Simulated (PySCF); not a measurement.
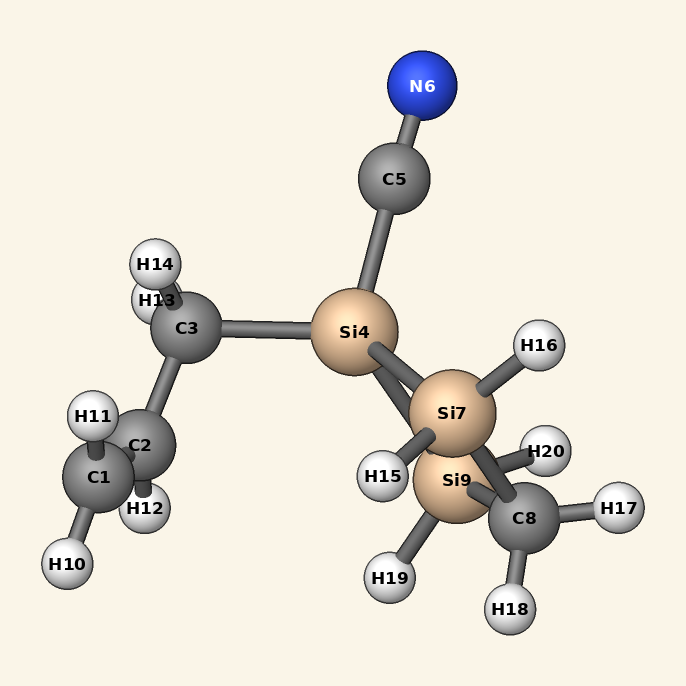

The computed structure is the end point of a GFN2-xTB optimisation. No frequency run is at hand to confirm it as a minimum. Properties computed with GIAO PBE0/pcSseg-1 NMR shielding, non-relativistic, gas phase (PySCF 2.14.0). Principal shieldings σ11 ≤ σ22 ≤ σ33, span Ω = σ33 − σ11, skew κ = 3(σiso − σ22)/Ω.

> Which C atom has the most anisotropic shielding?

C5, with a span of 344 ppm.

Give the shielding tensors of the C atoms.

```json
{"atom": "C1", "σ11": "−49.5", "σ22": "82.7", "σ33": "157.7", "σiso": "63.7", "Ω": "207.2", "κ": "−0.28"}
{"atom": "C2", "σ11": "−76.3", "σ22": "51.3", "σ33": "162.2", "σiso": "45.7", "Ω": "238.6", "κ": "−0.07"}
{"atom": "C3", "σ11": "141.7", "σ22": "156.1", "σ33": "177.6", "σiso": "158.5", "Ω": "35.8", "κ": "0.20"}
{"atom": "C5", "σ11": "−52.5", "σ22": "−50.4", "σ33": "291.5", "σiso": "62.9", "Ω": "343.9", "κ": "0.99"}
{"atom": "C8", "σ11": "182.7", "σ22": "198.7", "σ33": "209.6", "σiso": "197.0", "Ω": "26.9", "κ": "−0.19"}
```

Shieldings and span in ppm.

The geometry is semi-empirical. Around Si such bond lengths and angles can be off by a tenth of an ångström or more and by several degrees, and values that hang on the shape move with them.

The PBE0/pcSseg-1 NMR shielding run behind this (20 atoms in its input) took 60 s on one thread of Arm Neoverse V2, with a peak memory of 0.96 GiB. The host was shared with other jobs, which can slow a run.
